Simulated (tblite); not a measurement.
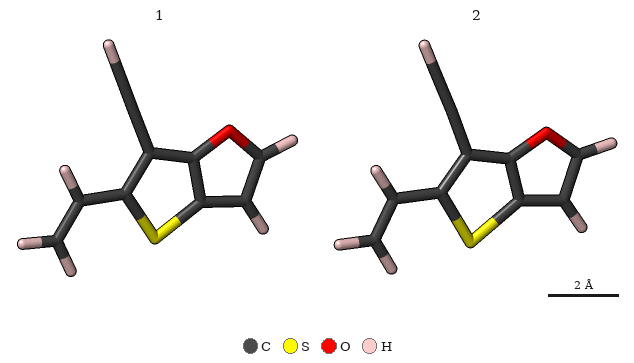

Two geometries of C10H6OS, drawn at one scale. One is the start of a relaxation, the other its converged end. A stick model, seen at a tilt.

Method: GFN2-xTB geometry optimisation, gas phase (tblite). 

### Which of the two is the end point?

Structure 1 is the relaxed one. An H atom moves most after the best rigid fit: 0.19 Å. Largest moves by element: H 0.19 Å, S 0.12 Å, C 0.12 Å, O 0.06 Å. Near-neighbour distances that change, for instance: C–S 1.893 → 1.723 Å, C–S 1.889 → 1.757 Å, C–O 1.291 → 1.354 Å, C–C 1.469 → 1.406 Å. Among the angles between lasting bonds that change: O–C–H 129.8° → 116.6°, C–C–H 121.3° → 130.9°, C–C–H 121.4° → 114.3°. Over 35 geometry steps the energy falls by 1.015 eV.

Run time: the GFN2-xTB geometry optimisation behind this (18 atoms in its input) took 0.28 s (wall time) on one thread of Arm Neoverse V2, with a peak memory of 0.18 GiB. The host was shared, so the time is rough.
